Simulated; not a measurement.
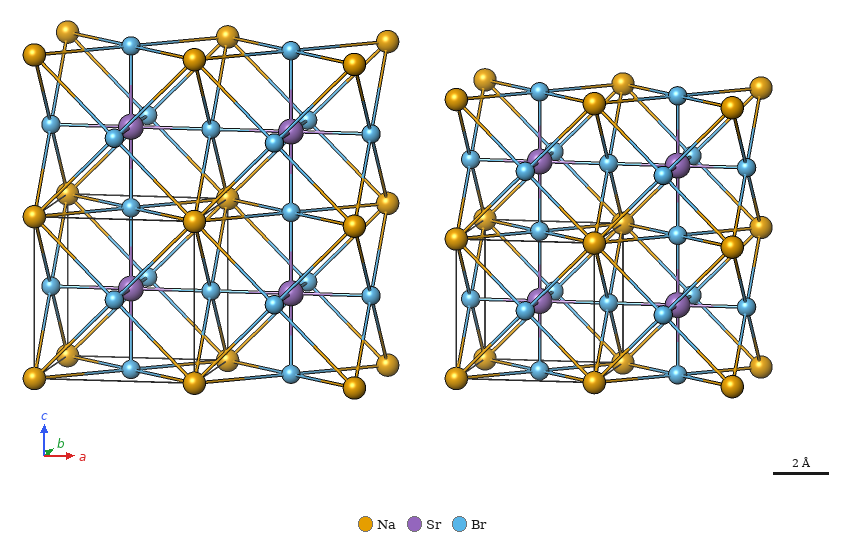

Two geometries of a crystal of NaSrBr3 (built on the cubic perovskite type) (coarse preliminary run), drawn at one scale. One is the start of a relaxation, the other its converged end. A ball-and-stick model of the cell of the calculation, repeated 2 × 1 × 2 with one cell outlined, seen slightly off an axis.

These are results of an electronic-structure code, DFT PBE, scalar-relativistic, plane waves, PAW, not measurements. Settings: plane-wave cutoff 420 eV; k-point mesh 4 × 4 × 4; occupations gaussian; smearing width 0.1 eV; no spin polarisation; cell and atoms relaxed; force threshold 0.04 eV/Å; at most 70 steps.

Which one is relaxed?

The left one is the relaxed one. Case: cubic perovskite type (Pm-3m, No. 221). The energy falls by 676 meV per atom in 5 accepted moves (7 points after the start). All forces vanish by symmetry, so only the cell relaxes. Pressure: 21.35 GPa at the start and 0.11 GPa at the end. The SCF was repeated twice at an unchanged geometry on a basis and grid sized afresh for the cell, which shifted the energy by 8.8 meV per atom at most. The atoms keep their places relative to the cell (all moves are under 0.005 Å). The volume changes by +56.1 %, with a = b = c 5.128 → 5.948 Å (+16.0 %). Near-neighbour distances that change, for instance: Br–Na 3.626 → 4.206 Å, Br–Sr 2.564 → 2.974 Å. The space group stays Pm-3m (No. 221).

The PBE cell relaxation behind this (5 atoms in its input) needed 23 s (wall time) on one thread of Arm Neoverse V1, with a peak memory of 0.4 GiB. Command: `dft run input.yaml --threads 1 --pin off --max-ram 2560MiB --backend cpu --events-out ev --progress --plain --runs-dir out`. The host was shared, and the program was a development build.
